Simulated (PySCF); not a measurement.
# C2H10ClGe2P: what the fields show

```yaml
atoms:
  - { symbol: C, position_ang: [-1.0063, -1.6896, 0.6440] }
  - { symbol: C, position_ang: [-0.4149, -0.6909, -0.3394] }
  - { symbol: Ge, position_ang: [-1.6135, 0.8462, -0.6162] }
  - { symbol: Ge, position_ang: [1.4075, -0.0830, 0.2566] }
  - { symbol: P, position_ang: [2.4994, 1.3921, -1.1750] }
  - { symbol: Cl, position_ang: [1.2297, 0.7141, 2.2235] }
  - { symbol: H, position_ang: [-1.9634, -2.0659, 0.2789] }
  - { symbol: H, position_ang: [-0.3362, -2.5378, 0.7934] }
  - { symbol: H, position_ang: [-1.1760, -1.2165, 1.6108] }
  - { symbol: H, position_ang: [-0.2606, -1.1774, -1.3063] }
  - { symbol: H, position_ang: [-1.0866, 1.7760, -1.6654] }
  - { symbol: H, position_ang: [-2.9638, 0.3650, -1.0565] }
  - { symbol: H, position_ang: [-1.8025, 1.6274, 0.6426] }
  - { symbol: H, position_ang: [2.2584, -1.3600, 0.4616] }
  - { symbol: H, position_ang: [1.7339, 2.4657, -0.7391] }
  - { symbol: H, position_ang: [3.4873, 1.6434, -0.2298] }
```

Geometry: GFN2-xTB.

Theory: CAM-B3LYP/def2-SVPD, SCF density, gas phase (PySCF).

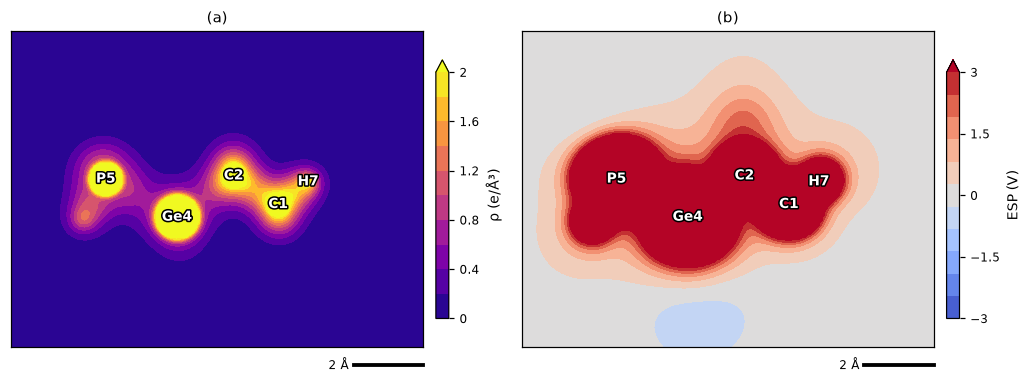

Figure 1. (a) total electron density; (b) electrostatic potential on the plane of atoms C2, Ge4 and P5.

Q: What does the map show?

A: Atoms in the plane: C, Ge, P and H.
C–C (1.52 Å): ρ at the midpoint is about 1.6 e/Å³.
Ge–P (2.33 Å): the density is about 0.66 e/Å³ at the midpoint.
C–H (1.09 Å): the density is about 1.9 e/Å³ at the midpoint.
C–Ge (2.01 Å): ρ is about 0.82 e/Å³ halfway.
In this plane, outside the dense part of the molecule, the potential is most negative (−0.4 V) near Cl6, which lies off the plane.

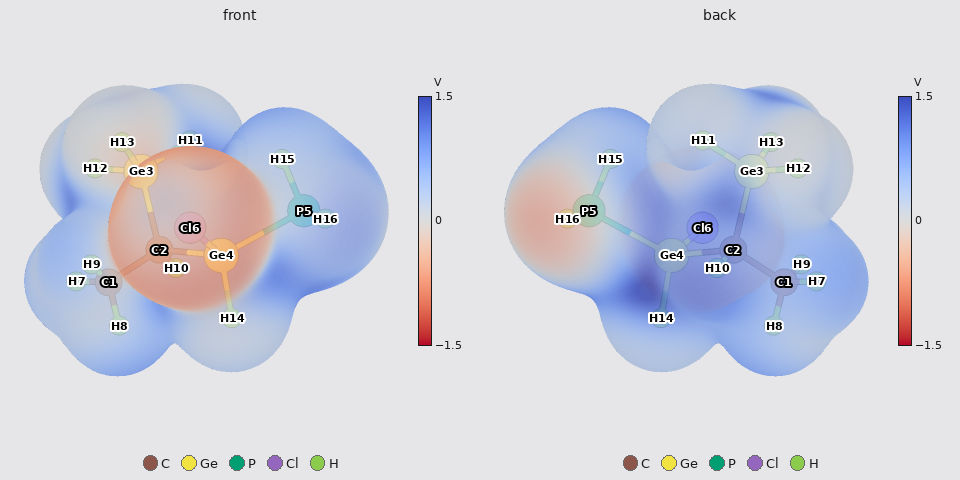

Figure 2. The electrostatic potential painted on the density surface at 0.002 e/bohr³, seen from the front and from behind; red is negative and blue positive.

Q: Which sites attract a positive test charge, and which a negative one?

A: A positive charge is drawn to the negative regions and a negative charge to the positive ones. The most negative region (about −0.7 V) lies over Cl6, the most positive (about +1.4 V) over Ge3 and Ge4.

Run time: the TDDFT CAM-B3LYP/def2-SVPD run behind this (16 atoms in its input) took 96 s of wall time on one thread of Arm Neoverse V1, with a peak memory of 1.2 GiB. The host was shared, so the time is rough.
